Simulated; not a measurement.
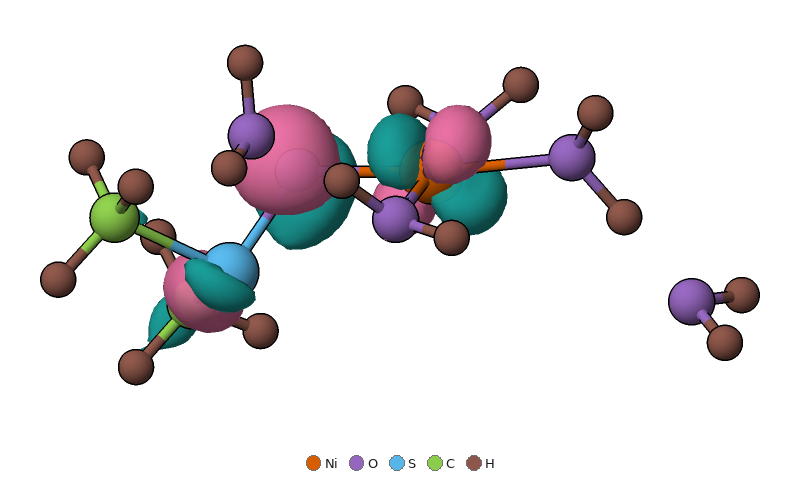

Figure 1: C2H12NiO4S···H2O···H2O (charge +2). The HOMO−1 at ±0.15 Å⁻³ᐟ² (teal and pink are the two phases), seen from one side.

Geometry: PBE-D4/def2-SVP.

Computed with RKS PBE0-D4/def2-TZVP.

Input file:

```
crystal:
  periodic: [false, false, false]
  atoms:
    - {symbol: Ni, position_ang: [-0.670860, -0.196143, -0.823887]}
    - {symbol: O, position_ang: [-0.636556, 0.359499, 0.936378]}
    - {symbol: S, position_ang: [0.644021, 0.004453, 1.853395]}
    - {symbol: C, position_ang: [-0.084286, -0.948807, 3.201782]}
    - {symbol: C, position_ang: [0.963807, 1.591073, 2.649751]}
    - {symbol: H, position_ang: [0.711149, -1.129329, 3.953694]}
    - {symbol: H, position_ang: [-0.931232, -0.388345, 3.642392]}
    - {symbol: H, position_ang: [-0.411459, -1.915451, 2.773750]}
    - {symbol: H, position_ang: [0.038468, 1.953460, 3.137634]}
    - {symbol: H, position_ang: [1.288809, 2.269213, 1.836691]}
    - {symbol: H, position_ang: [1.780635, 1.445291, 3.385368]}
    - {symbol: O, position_ang: [-0.965300, -0.746496, -2.616724]}
    - {symbol: H, position_ang: [-0.680039, -1.697530, -2.967243]}
    - {symbol: H, position_ang: [-0.956547, -0.106788, -3.354906]}
    - {symbol: O, position_ang: [1.035663, 0.515846, -1.150556]}
    - {symbol: H, position_ang: [1.229875, 1.507968, -0.933126]}
    - {symbol: H, position_ang: [1.433344, 0.307869, -2.019151]}
    - {symbol: O, position_ang: [-2.343813, -0.994162, -0.391780]}
    - {symbol: H, position_ang: [-3.017257, -0.979491, -1.105335]}
    - {symbol: H, position_ang: [-2.750788, -0.611983, 0.416290]}
    - {symbol: O, position_ang: [1.619185, 2.904463, -0.432262]}
    - {symbol: H, position_ang: [1.083614, 3.697194, -0.640550]}
    - {symbol: H, position_ang: [2.549675, 3.198234, -0.516406]}
    - {symbol: O, position_ang: [-0.321476, -3.059466, -3.339973]}
    - {symbol: H, position_ang: [-1.026489, -3.703736, -3.552529]}
    - {symbol: H, position_ang: [0.417859, -3.276825, -3.942690]}
basis:
  gaussian: {orbitals: def2-TZVP, initial_orbitals: start.molden}
total_charge: 2
hamiltonian: {xc: pbe0, dispersion: d4}
scf: {omitted_lower_state_checks: [starts]}
output: {orbitals: {seedname: orbitals}}
```

Command:

```sh
dft run in.yaml --threads 4 --pin off --events-out ev --progress --plain --max-ram 9574MiB
```

> Where does this orbital lie, and at what energy?

It lies mainly on Ni1 (about 45 %), O2 (about 35 %) and S3 (about 10 %). Its energy is −15.41 eV.

Time and hardware: the PBE0-D4/def2-TZVP single point behind this (26 atoms in its input) needed 31 s on 4 threads of Arm Neoverse V1. The host was shared with other jobs. The program was a development build.
